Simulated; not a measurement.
Molecular dynamics of CH$_{20}$O$_{9}$ (part 1 of 3)

The run: molecular dynamics of CH$_{20}$O$_{9}$ (disordered cell, 30 atoms in the cell). Method and program: DFT r2SCAN-D3(BJ), scalar-relativistic, plane waves, PAW, no spin polarisation.

One setting was made poor on purpose. It belongs to a series of runs on one base structure; here: dynamics from the last frame of the run before. Figures and captions count atoms from 1; the log counts them from 0 in places.

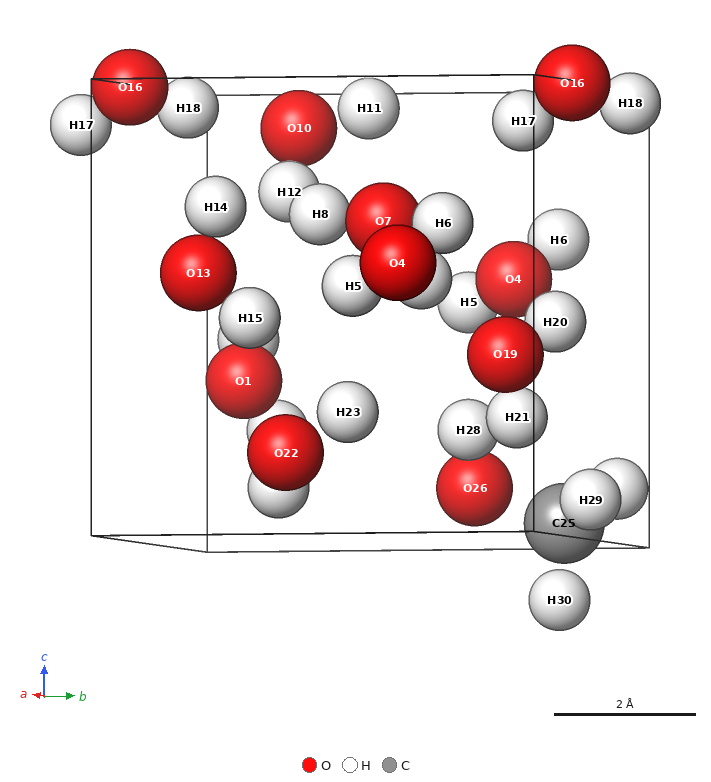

Fig. 1: The starting structure (spheres-only view of the cell of the calculation, seen at an oblique angle; atoms are numbered from 1 in the order of the input).

## The input
```yaml
accuracy: low
crystal:
  lattice:
    - [6.513188, 0.0, 0.0]
    - [0.0, 6.513188, 0.0]
    - [0.0, 0.0, 6.513188]
  atoms:
    - { symbol: O, position: [0.23001182, 0.14327795, 0.36605047] }
    - { symbol: H, position: [0.14792179, 0.19785253, 0.2589696] }
    - { symbol: H, position: [0.10727847, 0.12124228, 0.46057633] }
    - { symbol: O, position: [1.031256, 0.70167929, 0.58986133] }
    - { symbol: H, position: [0.92871906, 0.57219256, 0.54428479] }
    - { symbol: H, position: [0.95258264, 0.78182277, 0.67893067] }
    - { symbol: O, position: [0.60964282, 0.55848496, 0.69846199] }
    - { symbol: H, position: [0.60182742, 0.4123286, 0.71422198] }
    - { symbol: H, position: [0.60531835, 0.64268117, 0.57152876] }
    - { symbol: O, position: [0.2674976, 0.27733894, 0.91589096] }
    - { symbol: H, position: [0.21015828, 0.42040331, 0.96000183] }
    - { symbol: H, position: [0.31916583, 0.26937916, 0.77538792] }
    - { symbol: O, position: [0.78866767, 0.18659637, 0.58124832] }
    - { symbol: H, position: [0.82053522, 0.23401273, 0.72468994] }
    - { symbol: H, position: [0.79889137, 0.30550533, 0.48138137] }
    - { symbol: O, position: [0.57353773, 0.97562906, 0.99758175] }
    - { symbol: H, position: [0.55299236, 0.85920523, 0.91679758] }
    - { symbol: H, position: [0.48467374, 1.08347994, 0.95499601] }
    - { symbol: O, position: [0.57225924, 0.82423883, 0.40446292] }
    - { symbol: H, position: [0.47406502, 0.91143143, 0.47905849] }
    - { symbol: H, position: [0.5205431, 0.83651581, 0.26836382] }
    - { symbol: O, position: [0.71169582, 0.36352309, 0.18903178] }
    - { symbol: H, position: [0.68957064, 0.49853755, 0.27738989] }
    - { symbol: H, position: [0.58319325, 0.3140903, 0.11769604] }
    - { symbol: C, position: [0.1604141, 0.84964901, 0.04948387] }
    - { symbol: O, position: [0.18289738, 0.65258992, 0.12790058] }
    - { symbol: H, position: [0.05641128, 0.94238754, 0.1281354] }
    - { symbol: H, position: [0.25859262, 0.65856338, 0.25251225] }
    - { symbol: H, position: [0.27587734, 0.93925171, 0.09638191] }
    - { symbol: H, position: [0.110492, 0.8257103, -0.11636618] }
basis:
  ecutwfc: 200.0
kpoints:
  mp_grid: { grid: [1, 1, 1] }
hamiltonian:
  xc: r2scan
  dispersion: d3bj
scf:
  occupations: { method: fermi_dirac, width: 0.05 }
  lower_state_search: "off"
  max_iter: 50
md:
  timestep: 0.75
  n_steps: 200
  ensemble: nvt_nose_hoover
  temperature: 1500.0
  initial_velocities: maxwell_boltzmann
  seed: 531860
  nose_hoover: { tau: 50.0, chain_length: 1 }
  masses: [{ species: H, mass: 2.014 }]
```

Run as:
```bash
dft run input.yaml --threads 1 --pin off --max-ram 3072MiB --backend cpu --events-out ev --progress --plain --runs-dir out
```

## Output
```
Warning: md: disabling space-group detection — thermal motion breaks the input geometry's symmetry, so no spatial operation reduces the k-mesh or symmetrises the density; time reversal is kept, so that k and −k are solved as one point where they differ and the mesh holds both, and exact exchange and, on two spinor components, a DFT+U term hold to it where the run has them: on two components no moment then forms, and a state that bears one, which a typed moment (crystal.atoms[].spin; refused beside efield: under a hybrid functional) reaches, can lie lower, under hf by electronvolts; crystal.symmetry.detect: false (a key that needs symmetry detection or time reversal refuses this as the deck is read) with time_reversal: false beside it drops time reversal too
Warning: basis.ecutwfc = 200 eV is below the records' recommended 500 eV, and the density's cutoff is lower with it unless basis.ecutrho_ratio is high enough to keep the records' density cutoff: compare with a run at a higher cutoff
Warning: the engine holds no damping parameters fitted to this dispersion correction and functional, so the run takes those fitted to r2scan beside the three-body term, which d3bj leaves out (hamiltonian.dispersion, under Limitations)
settings of this run that can trade accuracy for cost: accuracy: low. Do not mix this run's numbers with those of runs without the same settings; the input reference describes each key
Engine: dft, x86_64-unknown-linux-gnu
Pseudopotentials: kind: paw
Pseudopotential: O, paw, valence charge 6, recommended cutoff 500 eV (meta_gga), O.paw
Pseudopotential: H, paw, valence charge 1, recommended cutoff 500 eV (meta_gga), H.paw
Pseudopotential: C, paw, valence charge 4, recommended cutoff 500 eV (meta_gga), C.paw
Functional definition: r2SCAN
  parameter k0 = 0.174
  parameter k1 = 0.065
  parameter a1 = 4.9479
  exchange = r2scan_x(k0 = k0, k1 = k1, a1 = a1)
  correlation = r2scan_c
Crystal: 30 atoms, lattice volume = 276.300 Å³
Basis set: ecut = 200 eV, 1791 PW (Γ), exchange–correlation on 96×96×96 points (27 copies of the dense FFT grid, shifted against one another)
Bands: 69, of which v1, the nominal top of the filled ones, is band 39 counted from 1 (38 counted from 0)
Symmetry: 1 space group operations
k-points: 1
Non-local potential: O, projectors of the file, l = 0: 2, l = 1: 2, l = 2: 1
Non-local potential: H, projectors of the file, l = 0: 2, l = 1: 1
Non-local potential: C, projectors of the file, l = 0: 2, l = 1: 2, l = 2: 1
PAW form: soft (Blöchl's): semilocal exchange-correlation on the pseudo side does not see the compensation charge
PAW frozen core: O, regenerated for the run's functional (the file was generated under x = pbe(κ = 0.804, μ = 0.2195149727645171), c = pbe(β = 0.06672455060314922))
PAW frozen core: C, regenerated for the run's functional (the file was generated under x = pbe(κ = 0.804, μ = 0.2195149727645171), c = pbe(β = 0.06672455060314922))
PAW one-centre angular grid: O, 302 points (default); XC on 160 Gauss nodes
PAW one-centre angular grid: H, 302 points (default); XC on 160 Gauss nodes
PAW one-centre angular grid: C, 302 points (default); XC on 239 of its mesh's 2573 points in the sphere
Initial density: superposition of atomic densities (neutral atoms: chi_scale 0, normalization atom), corrected by the library's trained network
Initial wavefunctions: pseudopotential atomic-orbital guess
Functional: x = r2scan, c = r2scan; τ floored in thin density (d = 2e-4 eV/Å³)
SCF iter   1: F=-5622.391993 eV  HF=-5630.436555 eV  |F-HF|=8.04e0  |Δ(HF+E_count)|=         —  Δρ=1.05e-1  dr2=1.10e1  dr2_τ=1.81e0  ethr=1.77e-3  ⟨swp⟩=6.0  Hψ=325  notcnv=0  defer=8
preconditioner: auto → Resta (q_TF=auto, 2.210 Å⁻¹)  ε∞=2.2  [insulator: Δε(μ)=3.387 eV  Ē_g=17.906 eV  σ=0.050 eV  W_gap=1.00  n_scr=56 (ndim 8)  ℏωp=19.5 eV  f_vac=0.190  D(μ)=0.00/eV (n_scr^D=0)  ε∞_Penn≈2.2]
SCF iter   2: F=-5627.173819 eV  HF=-5627.007331 eV  |F-HF|=1.66e-1  |Δ(HF+E_count)|=    3.43e0  Δρ=3.54e-2  dr2=9.48e-1  dr2_τ=4.14e-1  ethr=1.77e-3  ⟨swp⟩=3.0  Hψ=157  notcnv=0  defer=24
SCF iter   3: F=-5627.225549 eV  HF=-5627.187132 eV  |F-HF|=3.84e-2  |Δ(HF+E_count)|=   1.80e-1  Δρ=1.67e-2  dr2=2.08e-1  dr2_τ=7.32e-2  ethr=1.22e-3  ⟨swp⟩=2.0  Hψ=55  notcnv=0
automatic band count: iteration 3 solves 45 bands in place of 69: the levels show a gap, and the empty bands left out lie too high to hold charge; the band table lists the bands solved (type scf.n_extra_bands for more)
SCF iter   4: F=-5627.251657 eV  HF=-5627.252927 eV  |F-HF|=1.27e-3  |Δ(HF+E_count)|=   6.58e-2  Δρ=1.17e-3  dr2=2.90e-3  dr2_τ=5.02e-4  ethr=2.66e-4  ⟨swp⟩=2.0  Hψ=84  notcnv=0
SCF iter   5: F=-5627.252440 eV  HF=-5627.252425 eV  |F-HF|=1.41e-5  |Δ(HF+E_count)|=   5.02e-4  Δρ=3.50e-4  dr2=3.52e-4  dr2_τ=2.78e-5  ethr=3.71e-6  ⟨swp⟩=2.0  Hψ=83  notcnv=0
SCF iter   6: F=-5627.252490 eV  HF=-5627.252527 eV  |F-HF|=3.77e-5  |Δ(HF+E_count)|=   1.02e-4  Δρ=1.78e-4  dr2=6.87e-5  dr2_τ=1.14e-5  ethr=4.51e-7  ⟨swp⟩=2.0  Hψ=88  notcnv=0
SCF iter   7: F=-5627.252532 eV  HF=-5627.252531 eV  |F-HF|=1.22e-7  |Δ(HF+E_count)|=   3.96e-6  Δρ=4.07e-5  dr2=3.86e-6  dr2_τ=4.16e-7  ethr=8.80e-8  ⟨swp⟩=2.0  Hψ=83  notcnv=0
SCF iter   8: F=-5627.252542 eV  HF=-5627.252542 eV  |F-HF|=2.19e-8  |Δ(HF+E_count)|=   1.09e-5  Δρ=1.35e-5  dr2=5.41e-7  dr2_τ=6.56e-8  ethr=4.95e-9  ⟨swp⟩=2.0  Hψ=92  notcnv=0
SCF iter   9: F=-5627.252542 eV  HF=-5627.252542 eV  |F-HF|=9.71e-9  |Δ(HF+E_count)|=   1.87e-7  Δρ=4.97e-6  dr2=6.54e-8  dr2_τ=8.63e-9  ethr=6.94e-10  ⟨swp⟩=2.0  Hψ=81  notcnv=0
automatic band count: iteration 9 solves 44 bands in place of 45: the levels show a gap, and the empty bands left out lie too high to hold charge; the band table lists the bands solved (type scf.n_extra_bands for more)
SCF iter  10: F=-5627.252542 eV  HF=-5627.252542 eV  |F-HF|=8.09e-10  |Δ(HF+E_count)|=   1.00e-8  Δρ=1.51e-6  dr2=5.71e-9  dr2_τ=8.91e-10  ethr=3.85e-11  ⟨swp⟩=5.0  Hψ=179  notcnv=0
SCF 1 converged in 10 iterations: F = -5627.252542 eV  dr2 = 5.71e-9
  greatest PAW one-centre occupation: 0.926 electrons in one spin orbital (limit 2), on the O atom at site 0 (counted from 0), in its partial waves of l = 0
md step     0: t =     0.00 fs  T =  1500.0 K  F+E_penalty+E_count = -5627.25254250 eV  E_kin = 5.622810 eV  conserved = -5621.62973254 eV  (10 SCF iters)
Initial density: handed on by an earlier stage of this run
Initial wavefunctions: those handed on with the density
iter 1 solved again at ethr=5.99e-5 eV; its pass at ethr=3.10e-3 eV (dr2=4.67e-2 eV) is discarded
SCF iter   1: F=-5627.624538 eV  HF=-5627.614413 eV  |F-HF|=1.01e-2  |Δ(HF+E_count)|=         —  Δρ=6.68e-3  dr2=5.13e-2  dr2_τ=5.12e-2  ethr=5.99e-5  ⟨swp⟩=2.0  Hψ=257  notcnv=0
automatic band count: iteration 1 solves 44 bands in place of 69: the levels show a gap, and the empty bands left out lie too high to hold charge; the band table lists the bands solved (type scf.n_extra_bands for more)
preconditioner: auto → Resta (q_TF=auto, 2.210 Å⁻¹)  ε∞=2.8  [insulator: Δε(μ)=3.719 eV  Ē_g=14.763 eV  σ=0.050 eV  W_gap=1.00  n_scr=56 (ndim 8)  ℏωp=19.7 eV  f_vac=0.212  D(μ)=0.00/eV (n_scr^D=0)  ε∞_Penn≈2.8]
SCF iter   2: F=-5627.638345 eV  HF=-5627.634142 eV  |F-HF|=4.20e-3  |Δ(HF+E_count)|=   1.97e-2  Δρ=3.05e-3  dr2=8.66e-3  dr2_τ=1.94e-3  ethr=5.99e-5  ⟨swp⟩=2.0  Hψ=87  notcnv=0
SCF iter   3: F=-5627.639084 eV  HF=-5627.638701 eV  |F-HF|=3.84e-4  |Δ(HF+E_count)|=   4.56e-3  Δρ=8.52e-4  dr2=1.02e-3  dr2_τ=2.01e-4  ethr=1.11e-5  ⟨swp⟩=3.0  Hψ=89  notcnv=0
SCF iter   4: F=-5627.639208 eV  HF=-5627.639176 eV  |F-HF|=3.19e-5  |Δ(HF+E_count)|=   4.76e-4  Δρ=1.23e-4  dr2=7.07e-5  dr2_τ=3.55e-6  ethr=1.30e-6  ⟨swp⟩=2.0  Hψ=73  notcnv=0
SCF iter   5: F=-5627.639217 eV  HF=-5627.639215 eV  |F-HF|=1.07e-6  |Δ(HF+E_count)|=   3.89e-5  Δρ=5.75e-5  dr2=9.94e-6  dr2_τ=1.12e-6  ethr=9.06e-8  ⟨swp⟩=2.0  Hψ=85  notcnv=0
SCF iter   6: F=-5627.639223 eV  HF=-5627.639223 eV  |F-HF|=1.01e-8  |Δ(HF+E_count)|=   7.32e-6  Δρ=2.11e-5  dr2=1.18e-6  dr2_τ=1.52e-7  ethr=1.27e-8  ⟨swp⟩=2.0  Hψ=81  notcnv=0
[...]
  greatest PAW one-centre occupation: 0.927 electrons in one spin orbital (limit 2), on the O atom at site 0 (counted from 0), in its partial waves of l = 0
md step     1: t =     0.75 fs  T =  1602.3 K  F+E_penalty+E_count = -5627.63922314 eV  E_kin = 6.006358 eV  conserved = -5621.63284206 eV  (8 SCF iters, 3 dispersion substeps)
[... from here on the SCF iterations and repeated set-up lines of each step are left out, up to the last step ...]
md step     2: t =     1.50 fs  T =  1739.0 K  F+E_penalty+E_count = -5628.16263279 eV  E_kin = 6.518579 eV  conserved = -5621.64380363 eV  (8 SCF iters, 3 dispersion substeps)
md step     3: t =     2.25 fs  T =  1867.6 K  F+E_penalty+E_count = -5628.66176277 eV  E_kin = 7.000770 eV  conserved = -5621.66001210 eV  (8 SCF iters, 3 dispersion substeps)
md step     4: t =     3.00 fs  T =  1931.4 K  F+E_penalty+E_count = -5628.91384861 eV  E_kin = 7.239833 eV  conserved = -5621.67149977 eV  (8 SCF iters, 3 dispersion substeps)
md step     5: t =     3.75 fs  T =  1899.9 K  F+E_penalty+E_count = -5628.79039569 eV  E_kin = 7.121922 eV  conserved = -5621.66351184 eV  (6 SCF iters, 3 dispersion substeps)
md step     6: t =     4.50 fs  T =  1817.4 K  F+E_penalty+E_count = -5628.45654388 eV  E_kin = 6.812421 eV  conserved = -5621.63596752 eV  (5 SCF iters, 3 dispersion substeps)
md step     7: t =     5.25 fs  T =  1784.0 K  F+E_penalty+E_count = -5628.32386045 eV  E_kin = 6.687316 eV  conserved = -5621.62463704 eV  (5 SCF iters, 3 dispersion substeps)
md step     8: t =     6.00 fs  T =  1834.5 K  F+E_penalty+E_count = -5628.54372595 eV  E_kin = 6.876617 eV  conserved = -5621.65082957 eV  (5 SCF iters, 3 dispersion substeps)
md step     9: t =     6.75 fs  T =  1884.2 K  F+E_penalty+E_count = -5628.75476685 eV  E_kin = 7.062825 eV  conserved = -5621.67046929 eV  (5 SCF iters, 3 dispersion substeps)
md step    10: t =     7.50 fs  T =  1853.5 K  F+E_penalty+E_count = -5628.63944560 eV  E_kin = 6.948093 eV  conserved = -5621.66387916 eV  (8 SCF iters, 3 dispersion substeps)
md step    11: t =     8.25 fs  T =  1748.4 K  F+E_penalty+E_count = -5628.23741685 eV  E_kin = 6.554054 eV  conserved = -5621.64941101 eV  (6 SCF iters, 3 dispersion substeps)
md step    12: t =     9.00 fs  T =  1615.2 K  F+E_penalty+E_count = -5627.73406964 eV  E_kin = 6.054754 eV  conserved = -5621.63885101 eV  (5 SCF iters, 3 dispersion substeps)
md step    13: t =     9.75 fs  T =  1494.2 K  F+E_penalty+E_count = -5627.28057121 eV  E_kin = 5.601159 eV  conserved = -5621.63271980 eV  (5 SCF iters, 3 dispersion substeps)
md step    14: t =    10.50 fs  T =  1410.7 K  F+E_penalty+E_count = -5626.96944042 eV  E_kin = 5.288069 eV  conserved = -5621.62886169 eV  (5 SCF iters, 3 dispersion substeps)
md step    15: t =    11.25 fs  T =  1380.3 K  F+E_penalty+E_count = -5626.85882987 eV  E_kin = 5.174136 eV  conserved = -5621.62672495 eV  (5 SCF iters, 3 dispersion substeps)
md step    16: t =    12.00 fs  T =  1411.0 K  F+E_penalty+E_count = -5626.97959504 eV  E_kin = 5.289033 eV  conserved = -5621.62731048 eV  (5 SCF iters, 3 dispersion substeps)
md step    17: t =    12.75 fs  T =  1499.3 K  F+E_penalty+E_count = -5627.32072278 eV  E_kin = 5.620132 eV  conserved = -5621.63196427 eV  (5 SCF iters, 3 dispersion substeps)
md step    18: t =    13.50 fs  T =  1626.0 K  F+E_penalty+E_count = -5627.81055945 eV  E_kin = 6.095066 eV  conserved = -5621.64108680 eV  (5 SCF iters, 3 dispersion substeps)
```

The r2SCAN-D3(BJ) dynamics run behind this (30 atoms in its input) took 6.9 min (wall time) on one thread of AMD EPYC 9R45 (Zen 5), with a peak memory of 0.41 GiB. The host was shared, so the time is rough. The program was a development build.
